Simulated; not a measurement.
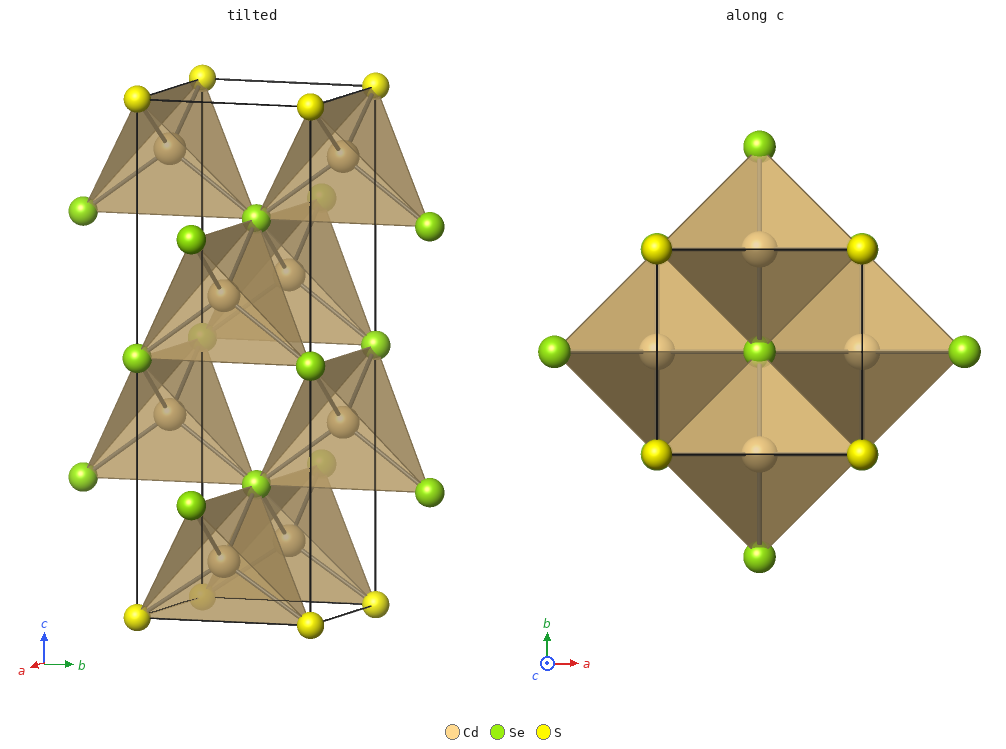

Crystal structure, polyhedral style, seen slightly off an axis and along the c axis. Atoms at the boundary of the conventional unit cell (the box) are drawn once for each face, edge or corner they touch. Some neighbours outside the box are added.

Cd4Se3S, space group P-4m2 (No. 115), a = 4.337 Å, b = 4.337 Å, c = 12.233 Å, α = 90.00°, β = 90.00°, γ = 90.00°. Starting structure: a structure type filled with these elements by a generator (whether the compound takes this form wasn't checked). Earlier steps of the study, as a rule a relaxation of our own, may have changed the cell and positions, so they can lie some per cent off the listed ones. It went into a calculation with the program.

This one geometry was computed with an electronic-structure code (DFT, plane waves, PAW) at three levels of theory: r2SCAN, PBEsol and PBE.

**Which level gives the highest pressure at this volume, and what does that say about its equilibrium volume?**

Highest: PBE (0.0 GPa), which points to the largest equilibrium volume. Lowest, with the smallest volume: PBEsol (-2.6 GPa). Levels within 0.5 GPa of each other can't be told apart.

**How does the band gap change with the level of theory?**

PBEsol: a gap of 0.47 eV, direct; PBE: a gap of 0.59 eV, direct; r2SCAN: a gap of 1.06 eV, direct.

**Collect the results in a table.**

| level | cutoff (eV) | k-mesh of the run's cell | gap (eV) | pressure (GPa) |
| --- | --- | --- | --- | --- |
| r2SCAN | 500 | 8×8×4 | 1.06 | -1.4 |
| PBEsol | 420 | 8×8×4 | 0.47 | -2.6 |
| PBE | 420 | 8×8×4 | 0.59 | 0.0 |

Gaps are taken on the k-mesh, the band path or extra points of each run.

Wall time of the runs with 8 atoms in the input: PBEsol single point, 11 min; PBE single point, 11 min; r2SCAN single point, 16 min. They ran on one thread of AMD EPYC (Zen 3). Launch command: `dft run input.yaml --threads 1 --pin off --max-ram 2560MiB --backend cpu --events-out ev --progress --plain --runs-dir out`. Each time covers all that its run computed. The hosts were shared, and the program was a development build.
